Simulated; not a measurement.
Consider KCl (model cell, started as layered BN type), space group P6_3/mmc.

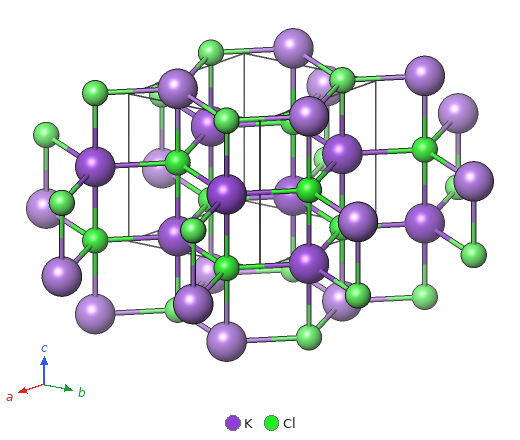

The structure (potassium purple, chlorine green). 2×2×1 cells are drawn. Some periodic images of atoms are drawn too.

Symmetry: P6_3/mmc, No. 194, hexagonal system. The conventional cell has a = 5.300 Å, b = 5.300 Å, c = 6.186 Å, α = 90.00°, β = 90.00°, γ = 120.00°. Nearest to K lie 5 Cl at 3.06 to 3.09 Å. Cl has 5 K at 3.06 to 3.09 Å nearest. Farther neighbours and most contacts between anions are not listed.

```xyz
4
Lattice="5.2996 0.0000 0.0000 -2.6498 4.5896 0.0000 0.0000 0.0000 6.1863" Properties=species:S:1:pos:R:3 pbc="T T T"
K     0.0000    3.0597    1.5466
K     2.6498    1.5299    4.6397
Cl    2.6498    1.5299    1.5466
Cl    0.0000    3.0597    4.6397
```

Computed with an electronic-structure code: DFT PBEsol, scalar-relativistic, plane waves, PAW. Settings: cutoff 420 eV, 6×6×4 k-mesh, fixed occupations. The starting cell was built on a prototype and not taken from a measurement, so the phase need not exist.

Question: Give the Born charge (rows field, columns displacement) at this level of theory.

Neutrality makes the Born charges add up to zero. The most electronegative element, Cl, alone carries negative charge. Symmetry leaves 2 kinds of site among the 4 atoms, and equivalent atoms share their principal values. Mean Born charge (rows field, columns displacement): K1 1.07, Cl3 -1.07 e.

Born charge (rows field, columns displacement) (e), principal values of the symmetric part by kind of site:

| atom | atoms with these values | low | middle | high | mean |
| --- | --- | --- | --- | --- | --- |
| K1 | 2 | 1.02 | 1.02 | 1.15 | 1.07 |
| Cl3 | 2 | -1.15 | -1.02 | -1.02 | -1.07 |

In full for K1:

```
1.02 0.00 0.00
0.00 1.02 0.00
0.00 0.00 1.15
```

Measured cost: 75 s on 4 threads of Intel Xeon Platinum 8488C (Sapphire Rapids), shared host (DFPT phonons and Raman tensors, PBEsol, KCl, 4 atoms, k-mesh 6×6×4, cutoff 420 eV).

[Logs are printed without paths, hosts, clocks, repeated set-up lines and the standing remarks that a program may print on its own settings, such as how far it seeks lower states.]

[Hosts, paths, dates, database ids (printed as entryN), source tags and the programs' standing remarks are cut or masked in the printed files.]
